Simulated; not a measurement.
# Structure: 1T-HgI₂ bilayer

1T-HgI₂ bilayer; a = 4.287 Å in the plane. The atoms were relaxed with PBE with D3(BJ) dispersion.

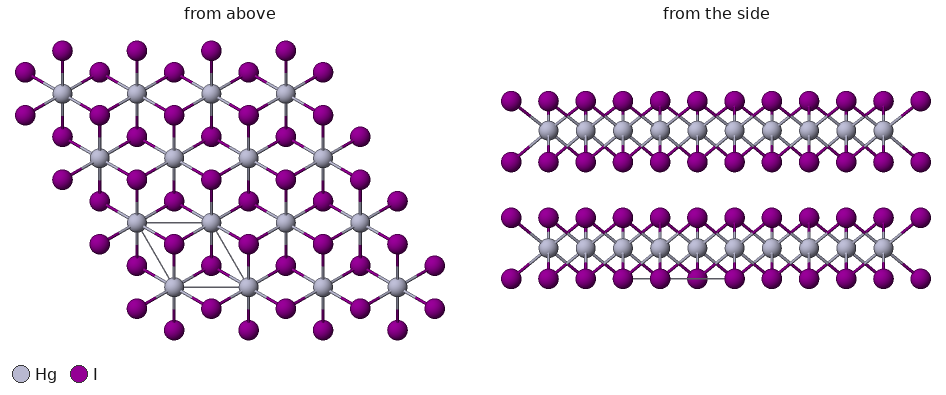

Two layers lie on one another. The gap between them, from the highest nuclei of one to the lowest of the next, measures 3.21 Å, and no bonds cross it. The closest atoms on its two sides are 4.05 Å apart. Each Hg has six I neighbours, 3.00–3.07 Å away, at the corners of an octahedron. Seen from above, the upper and lower neighbours of Hg show at different places, turned by about 60°, which tells the octahedron from a prism.

Run time: 4 min on 4 threads of Arm Neoverse V2, shared host (relaxation of atoms, PBE-D3(BJ), HgI2, 6 atoms, charge +0.159142, k-mesh 18×18×1, cutoff 420 eV).
